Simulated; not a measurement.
System: the neptunium ion Np⁵⁴⁺, configuration [Kr] 4d3 (open shells shared over both j by 2j + 1). The calculation used the in-house radial solver at this level: Dirac Kohn-Sham, PBE, spin-unpolarised, spherical densities, point nucleus.

Wanted: the number of electrons inside radius r (solid) and the radial density 4πr²ρ (dashed).

The count levels off at 39 electrons. Half of them lie within 0.130 bohr, 90 % within 0.339 bohr and 99 % within 0.493 bohr. The radial density has minima at 0.0178 and 0.0743 bohr, where the count stands at 2.1 and 10.9; these part the shells that the density resolves.

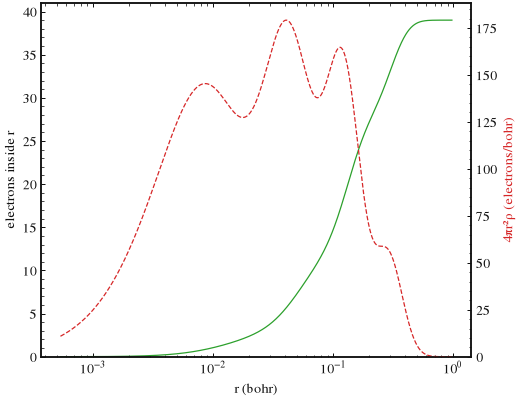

The run behind this took 0.1 s (wall time) on one thread (processor not recorded).
